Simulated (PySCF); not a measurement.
C4H7NOSi

Input

```
{"job": {"kind": "uv", "xc": "CAM-B3LYP", "basis": "def2-SVPD", "nstates": 8, "ntriplets": 3}, "charge": 0, "multiplicity": 1}
C      2.780842    -0.416516    -0.044337
O      1.408031    -0.646635     0.023224
Si     0.205186     0.405392    -0.254677
C     -1.266397    -0.722955     0.056606
C     -2.532656    -0.319440    -0.049031
C     -2.875515     0.997972    -0.403130
N     -3.174484     2.067920    -0.690116
H      3.079417     0.359669     0.663834
H      3.293935    -1.346564     0.202630
H      3.071867    -0.099658    -1.048262
H      0.239390     1.534833     0.679113
H      0.231040     0.912562    -1.629777
H     -1.082868    -1.752496     0.335338
H     -3.378466    -0.974556     0.131441
```

Command:

```sh
OMP_NUM_THREADS=1 python probes_run.py task.json out
```

Geometry: GFN2-xTB.

Level of theory: CAM-B3LYP/def2-SVPD, SCF density, gas phase in PySCF 2.14.0.

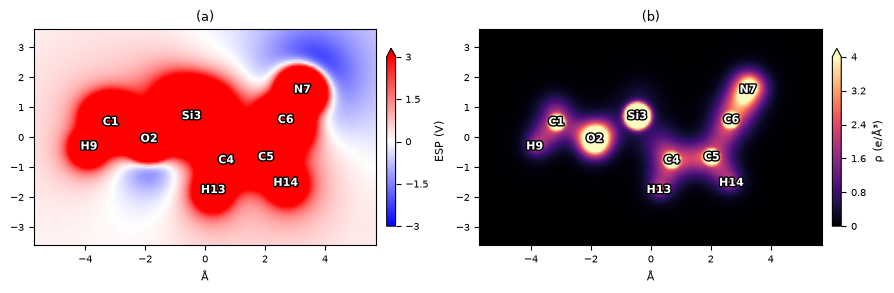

Figure 1. (a) electrostatic potential; (b) total electron density on the plane of atoms Si3, C4 and H13.

> What does the map show?

Atoms in the plane: C, O, Si, N and H.
C–N (1.15 Å): ρ at the midpoint is about 3.6 e/Å³.
C–C (1.33 Å): ρ is about 2.3 e/Å³ halfway.
C–O (1.39 Å): ρ is about 2.1 e/Å³ halfway, with its minimum of 1.7 e/Å³ about 0.5 Å from C.
Si–O (1.62 Å): the density is about 1.2 e/Å³ at the midpoint.
C–Si (1.88 Å): the density is about 0.97 e/Å³ at the midpoint.
In this plane, outside the dense part of the molecule, the potential is most negative (−2.1 V) near N7.

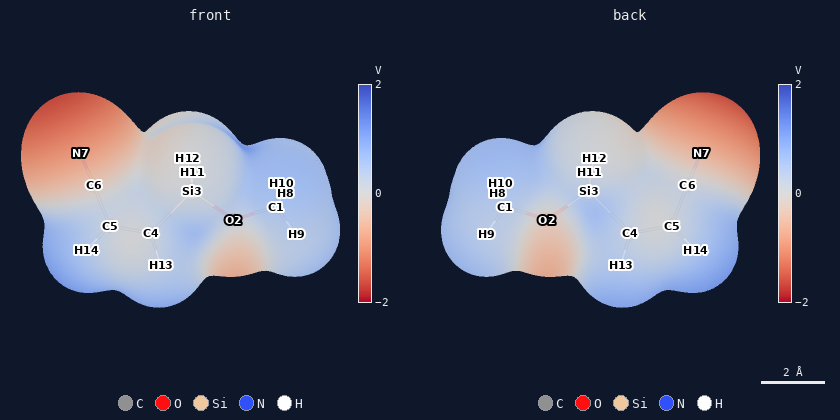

Figure 2. The electrostatic potential painted on the density surface at 0.001 e/bohr³, seen from the front and from behind; red is negative and blue positive.

> Describe the electrostatic potential map.

The most negative region (about −1.6 V) lies over N7, the most positive (about +1.1 V) over Si3 and H14. N7 is a likely acceptor of a hydrogen bond.

The TDDFT CAM-B3LYP/def2-SVPD run behind this (14 atoms in its input) took 31 s of wall time on one thread of Intel Xeon 6975P-C, with a peak memory of 0.92 GiB. The host was shared with other jobs, which can slow a run.
